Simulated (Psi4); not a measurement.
## Single-point calculation of CS

The run: single-point calculation of CS (carbon monosulfide), SMILES [C-]#[S+]. Method and program: MP3/cc-pVTZ, RHF (Psi4 1.11).

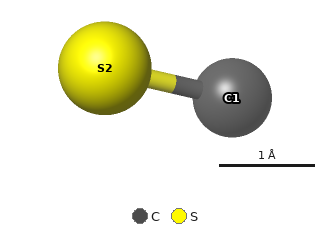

*The structure as given in the input (ball-and-stick view, seen at a tilt; atoms are numbered from 1 in the order of the input).*

Bond lengths as drawn: C–S 1.53 Å.

The input (input.json)
```
{
  "schema_name": "qcschema_input",
  "schema_version": 1,
  "molecule": {
    "schema_name": "qcschema_molecule",
    "schema_version": 2,
    "symbols": ["C", "S"],
    "geometry": [0.0, 0.0, 0.0, 0.0, 0.0, 2.90061811],
    "molecular_charge": 0,
    "molecular_multiplicity": 1,
    "fix_symmetry": "c1",
    "fix_com": true,
    "fix_orientation": true
  },
  "driver": "energy",
  "model": {
    "method": "mp3",
    "basis": "cc-pVTZ"
  },
  "keywords": {
    "puream": true,
    "e_convergence": 1e-09,
    "d_convergence": 1e-08,
    "scf_type": "pk",
    "num_frozen_docc": 6,
    "mp_type": "conv"
  }
}
```

Launched with:
```bash
psi4 --qcschema input.json -n 1 --memory 1600MB
```

What the program printed
```
Psi4 1.11 release

   => Loading Basis Set <=

    Name: CC-PVTZ
    Role: ORBITAL
    Keyword: BASIS

         ---------------------------------------------------------
                                   SCF
                              RHF Reference
                        1 Threads,   1525 MiB Core
         ---------------------------------------------------------

  ==> Geometry <==

    Molecular point group: c1
    Full point group: C_inf_v

    Geometry (in Bohr), charge = 0, multiplicity = 1:

       Center              X                  Y                   Z               Mass
    ------------   -----------------  -----------------  -----------------  -----------------
         C            0.000000000000     0.000000000000     0.000000000000    12.000000000000
         S            0.000000000000     0.000000000000     2.900618110000    31.972071174400

  Running in c1 symmetry.

  Rotational constants: A = ************  B =      0.22379  C =      0.22379 [cm^-1]
  Rotational constants: A = ************  B =   6709.08130  C =   6709.08130 [MHz]
  Nuclear repulsion =   33.096394064780903

  Charge       = 0
  Multiplicity = 1
  Electrons    = 22
  Nalpha       = 11
  Nbeta        = 11

  ==> Algorithm <==

  SCF Algorithm Type is PK.
  DIIS enabled.
  MOM disabled.
  Fractional occupation disabled.
  Guess Type is SAD.
  Energy threshold   = 1.00e-09
  Density threshold  = 1.00e-08
  Integral threshold = 1.00e-12

  ==> Primary Basis <==

  Basis Set: CC-PVTZ
    Blend: CC-PVTZ
    Number of shells: 22
    Number of basis functions: 64
    Number of Cartesian functions: 74
    Spherical Harmonics?: true
    Max angular momentum: 3

  ==> Integral Setup <==

  Using in-core PK algorithm.
   Calculation information:
      Number of atoms:                   2
      Number of AO shells:              22
      Number of primitives:             86
      Number of atomic orbitals:        74
      Number of basis functions:        64

      Integral cutoff                 1.00e-12
      Number of threads:                 1

  Performing in-core PK
  Using 4328480 doubles for integral storage.
  We computed 32131 shell quartets total.
  Whereas there are 32131 unique shell quartets.

  ==> DiskJK: Disk-Based J/K Matrices <==

    J tasked:                  Yes
    K tasked:                  Yes
    wK tasked:                  No
    Memory [MiB]:             1144
    Schwarz Cutoff:          1E-12

  Minimum eigenvalue in the overlap matrix is 1.7079647862E-03.
  Reciprocal condition number of the overlap matrix is 4.3201613790E-04.
    Using symmetric orthogonalization.

  ==> Pre-Iterations <==

  SCF Guess: Superposition of Atomic Densities via on-the-fly atomic UHF (no occupation information).

   -------------------------
    Irrep   Nso     Nmo
   -------------------------
     A         64      64
   -------------------------
    Total      64      64
   -------------------------

  ==> Iterations <==

                        Total Energy        Delta E     RMS |[F,P]|

   @RHF iter SAD:  -434.69225938712447   -4.34692e+02   0.00000e+00
   @RHF iter   1:  -435.33507055878016   -6.42811e-01   2.34519e-03 ADIIS/DIIS
   @RHF iter   2:  -435.34632733607680   -1.12568e-02   1.59326e-03 ADIIS/DIIS
   @RHF iter   3:  -435.35170730368901   -5.37997e-03   3.98752e-04 ADIIS/DIIS
   @RHF iter   4:  -435.35249466202004   -7.87358e-04   1.71353e-04 ADIIS/DIIS
   @RHF iter   5:  -435.35266995183071   -1.75290e-04   4.71299e-05 DIIS
   @RHF iter   6:  -435.35268691014318   -1.69583e-05   6.54490e-06 DIIS
   @RHF iter   7:  -435.35268715736890   -2.47226e-07   1.09923e-06 DIIS
   @RHF iter   8:  -435.35268716256002   -5.19111e-09   2.77074e-07 DIIS
   @RHF iter   9:  -435.35268716280922   -2.49202e-10   2.86169e-08 DIIS
   @RHF iter  10:  -435.35268716281246   -3.24007e-12   1.88205e-09 DIIS
  Energy and wave function converged.

  ==> Post-Iterations <==

    Orbital Energies [Eh]
    ---------------------

    Doubly Occupied:

       1A    -91.998969     2A    -11.354024     3A     -9.006257
       4A     -6.686303     5A     -6.685255     6A     -6.685255
       7A     -1.100184     8A     -0.691118     9A     -0.469410
      10A     -0.461945    11A     -0.461945

    Virtual:

      12A      0.061272    13A      0.061272    14A      0.209319
      15A      0.353598    16A      0.390057    17A      0.390057
      18A      0.438382    19A      0.495914    20A      0.495914
      21A      0.512363    22A      0.512363    23A      0.558108
      24A      0.642770    25A      0.642770    26A      0.766798
      27A      0.916106    28A      0.916106    29A      1.124275
      30A      1.215600    31A      1.215600    32A      1.317286
      33A      1.784050    34A      1.784050    35A      1.791169
      36A      1.791169    37A      1.891613    38A      1.891613
      39A      1.941242    40A      1.959261    41A      1.959261
      42A      2.074740    43A      2.167018    44A      2.167018
      45A      2.244610    46A      2.244610    47A      2.547961
      48A      2.547961    49A      2.770533    50A      2.788469
      51A      2.955690    52A      2.955690    53A      3.173883
      54A      3.173883    55A      3.333548    56A      3.333548
      57A      3.468011    58A      3.468011    59A      3.632542
      60A      3.785648    61A      3.883564    62A      3.883564
      63A      4.208082    64A      7.839650

    Final Occupation by Irrep:
              A
    DOCC [    11 ]
    NA   [    11 ]
    NB   [    11 ]

  @RHF Final Energy:  -435.35268716281246

   => Energetics <=

    Nuclear Repulsion Energy =             33.0963940647809025
    One-Electron Energy =                -665.6968329796754915
    Two-Electron Energy =                 197.2477517520821095
    Total Energy =                       -435.3526871628124582

Computation Completed

Properties will be evaluated at   0.000000,   0.000000,   0.000000 [a0]

Properties computed using the SCF density matrix

 Multipole Moments:

 ------------------------------------------------------------------------------------
     Multipole            Electronic (a.u.)      Nuclear  (a.u.)        Total (a.u.)
 ------------------------------------------------------------------------------------

 L = 1.  Multiply by 2.5417464519 to convert [e a0] to [Debye]
 Dipole X            :         -0.0000000            0.0000000           -0.0000000
 Dipole Y            :         -0.0000000            0.0000000           -0.0000000
 Dipole Z            :        -45.7968219           46.4098898            0.6130678
 Magnitude           :                                                    0.6130678

 ------------------------------------------------------------------------------------

	total time  =          1 seconds =       0.02 minutes
 MINTS: Wrapper to libmints.

   Calculation information:
      Number of threads:                 1
      Number of atoms:                   2
      Number of AO shells:              22
      Number of SO shells:              22
      Number of primitives:             86
      Number of atomic orbitals:        74
      Number of basis functions:        64

      Number of irreps:                  1
      Integral cutoff                 1.00e-12
      Number of functions per irrep: [  64 ]

 OEINTS: Overlap, kinetic, potential, dipole, and quadrupole integrals
         stored in file 35.

      Computing two-electron integrals...done
      Computed 436435 non-zero two-electron integrals.
        Stored in file 33.

  Module OCC Options:
  ----------------------------------------------------------------------------
  ACTIVE                        => (empty)
  BASIS_RELATIVISTIC            => (empty)
  BENCH                         => (empty)
  CACHELEVEL                    => (empty)
  CCL_ENERGY                    => (empty)
  CC_MAXITER                    => (empty)
  CC_TYPE                       => (empty)
  CEPA_OS_SCALE                 => (empty)
  CEPA_SOS_SCALE                => (empty)
  CEPA_SS_SCALE                 => (empty)
  CEPA_TYPE                     => (empty)
  CI_TYPE                       => (empty)
  CUBEPROP_BASIS_FUNCTIONS      => (empty)
  CUBEPROP_FILEPATH             => (empty)
  CUBEPROP_ISOCONTOUR_THRESHOLD => (empty)
  CUBEPROP_ORBITALS             => (empty)
  CUBEPROP_TASKS                => (empty)
  CUBIC_BASIS_TOLERANCE         => (empty)
  CUBIC_BLOCK_MAX_POINTS        => (empty)
  CUBIC_GRID_OVERAGE            => (empty)
  CUBIC_GRID_SPACING            => (empty)
  CUTOFF                        => (empty)
  DDX                           => (empty)
  DEBUG                         => (empty)
  DERTYPE                       => (empty)
  DF_BASIS_CC                   => (empty)
  DIE_IF_NOT_CONVERGED          => (empty)
  DIIS_MAX_VECS                 => (empty)
  DIIS_MIN_VECS                 => (empty)
  DKH_ORDER                     => (empty)
  DOCC                          => (empty)
  DO_DIIS                       => (empty)
  DO_LEVEL_SHIFT                => (empty)
  DO_SCS                        => (empty)
  DO_SOS                        => (empty)
  E3_SCALE                      => (empty)
  EA_POLES                      => (empty)
  EKT_EA                        => (empty)
  EKT_IP                        => (empty)
  EP_EA_POLES                   => (empty)
  EP_IP_POLES                   => (empty)
  EP_MAXITER                    => (empty)
  EXTERNAL_POTENTIAL_SYMMETRY   => (empty)
  E_CONVERGENCE                 => 1e-09           !
  FREEZE_CORE                   => (empty)
  FREEZE_CORE_POLICY            => (empty)
  FROZEN_DOCC                   => (empty)
  FROZEN_UOCC                   => (empty)
  INTEGRAL_PACKAGE              => (empty)
  IP_POLES                      => (empty)
  LEVEL_SHIFT                   => (empty)
  LITERAL_CFOUR                 => (empty)
  LS_THC_BASIS_TOLERANCE        => (empty)
  LS_THC_DF                     => (empty)
  LS_THC_PRUNING_SCHEME         => (empty)
  LS_THC_RADIAL_POINTS          => (empty)
  LS_THC_SPHERICAL_POINTS       => (empty)
  LS_THC_S_EPSILON              => (empty)
  LS_THC_WEIGHTS_TOLERANCE      => (empty)
  MAT_NUM_COLUMN_PRINT          => (empty)
  MAX_MOGRAD_CONVERGENCE        => (empty)
  MAX_RADIAL_MOMENT             => (empty)
  MBIS_D_CONVERGENCE            => (empty)
  MBIS_MAXITER                  => (empty)
  MBIS_PRUNING_SCHEME           => (empty)
  MBIS_RADIAL_POINTS            => (empty)
  MBIS_SPHERICAL_POINTS         => (empty)
  MOGRAD_DAMPING                => (empty)
  MOLDEN_WITH_VIRTUAL           => (empty)
  MO_MAXITER                    => (empty)
  MO_READ                       => (empty)
  MO_STEP_MAX                   => (empty)
  MO_WRITE                      => (empty)
  MP2_OS_SCALE                  => (empty)
  MP2_SOS_SCALE                 => (empty)
  MP2_SOS_SCALE2                => (empty)
  MP2_SS_SCALE                  => (empty)
  MP2_TYPE                      => (empty)
  MP_TYPE                       => CONV            !
  NAT_ORBS                      => (empty)
  NUM_FROZEN_DOCC               => 6               !
  NUM_FROZEN_UOCC               => (empty)
  NUM_GPUS                      => (empty)
  OCC_ORBS_PRINT                => (empty)
  OEPROP                        => (empty)
  OPT_METHOD                    => (empty)
  ORBITAL_OPTIMIZER_PACKAGE     => (empty)
  ORB_OPT                       => FALSE           !
  ORB_RESP_SOLVER               => (empty)
  ORTH_TYPE                     => (empty)
  OS_SCALE                      => (empty)
  PARENT_SYMMETRY               => (empty)
  PCG_BETA_TYPE                 => (empty)
  PCG_CONVERGENCE               => (empty)
  PCG_MAXITER                   => (empty)
  PCM                           => (empty)
  PE                            => (empty)
  PRINT                         => (empty)
  PRINT_NOONS                   => (empty)
  PROPERTIES                    => (empty)
  PROPERTIES_ORIGIN             => (empty)
  PUREAM                        => TRUE            !
  QC_MODULE                     => (empty)
  RAS1                          => (empty)
  RAS2                          => (empty)
  RAS3                          => (empty)
  RAS4                          => (empty)
  RELATIVISTIC                  => (empty)
  RELAXED                       => (empty)
  REMP_A                        => (empty)
  RESTRICTED_DOCC               => (empty)
  RESTRICTED_UOCC               => (empty)
  RMS_MOGRAD_CONVERGENCE        => (empty)
  R_CONVERGENCE                 => (empty)
  SCF_TYPE                      => PK              !
  SCREENING                     => (empty)
  SCS_TYPE                      => (empty)
  SOCC                          => (empty)
  SOS_TYPE                      => (empty)
  SPIN_SCALE_TYPE               => NONE            !
  SS_SCALE                      => (empty)
  SYMMETRIZE                    => (empty)
  TPDM_ABCD_TYPE                => (empty)
  WFN                           => (empty)
  WFN_TYPE                      => OMP3            !
  WRITER_FILE_LABEL             => (empty)
  ZORA_BASIS_TOLERANCE          => (empty)
  ZORA_NR_DEBUG                 => (empty)
  ZORA_PRUNING_SCHEME           => (empty)
  ZORA_RADIAL_POINTS            => (empty)
  ZORA_SPHERICAL_POINTS         => (empty)

 ==============================================================================
 ==============================================================================
 ==============================================================================

                             MP3

 ==============================================================================
 ==============================================================================
 ==============================================================================

	MO spaces per irreps...

	IRREP   FC    OCC   VIR  FV
	==============================
	   A     6     5    53    0
	==============================

	Computing MP2 energy using SCF MOs (Canonical MP2)...
	==============================================================================
	Nuclear Repulsion Energy (a.u.)    :    33.09639406478090
	SCF Energy (a.u.)                  :  -435.35268716281246
	REF Energy (a.u.)                  :  -435.35268716281246
	Alpha-Alpha Contribution (a.u.)    :    -0.03730214570637
	Alpha-Beta Contribution (a.u.)     :    -0.22819416375303
	Beta-Beta Contribution (a.u.)      :    -0.03730214570637
	Scaled_SS Correlation Energy (a.u.):    -0.02486809713758
	Scaled_OS Correlation Energy (a.u.):    -0.27383299650364
	SCS-MP2 Total Energy (a.u.)        :  -435.65138825645363
	SOS-MP2 Total Energy (a.u.)        :  -435.64933957569139
	SCSN-MP2 Total Energy (a.u.)       :  -435.48399071569884
	SCS-MP2-VDW Total Energy (a.u.)    :  -435.68207783812267
	SOS-PI-MP2 Total Energy (a.u.)     :  -435.67215899206673
	MP2 Correlation Energy (a.u.)      :    -0.30279845516578
	MP2 Total Energy (a.u.)            :  -435.65548561797823
	==============================================================================

	Computing MP3 energy using SCF MOs (Canonical MP3)...
	==============================================================================
	Nuclear Repulsion Energy (a.u.)    :    33.09639406478090
	SCF Energy (a.u.)                  :  -435.35268716281246
	REF Energy (a.u.)                  :  -435.35268716281246
	Alpha-Alpha Contribution (a.u.)    :    -0.03416439995417
	Alpha-Beta Contribution (a.u.)     :    -0.24676308832782
	Beta-Beta Contribution (a.u.)      :    -0.03416439995417
	MP2.5 Correlation Energy (a.u.)    :    -0.30894517170097
	MP2.5 Total Energy (a.u.)          :  -435.66163233451346
	SCS-MP3 Total Energy (a.u.)        :  -435.65446161472124
	3rd Order Energy (a.u.)            :    -0.01229343307040
	MP3 Correlation Energy (a.u.)      :    -0.31509188823617
	MP3 Total Energy (a.u.)            :  -435.66777905104863
	==============================================================================

	total time  =          1 seconds =       0.02 minutes

    Psi4 run time: 0:00:01.82
```

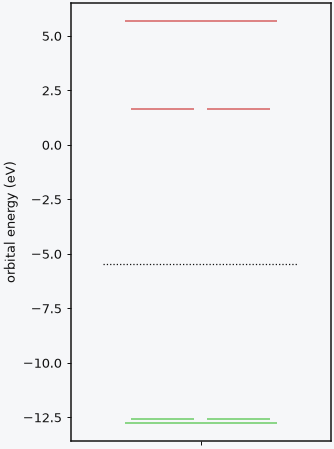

*Orbital energies near the frontier (SCF reference); the dotted line parts filled from empty levels, and levels within 0.02 eV of each other stand side by side.*

Highest filled −12.57 eV, lowest empty 1.67 eV, 14.24 eV apart.

Key numbers

| quantity | value |
| --- | --- |
| outcome | converged |
| total energy | −435.667779 hartree |
| SCF energy | −435.352687 hartree |
| MP2 energy | −435.655486 hartree |
| correlation energy | −0.315092 hartree |
| basis functions | 64 |
| HOMO of the SCF reference | −12.57 eV |
| LUMO of the SCF reference | 1.67 eV |
| hardware | 1 thread of AMD EPYC (Zen 5), 32 GiB of memory available, shared host |
| wall time | 2.4 s |
| peak memory | 0.42 GiB |
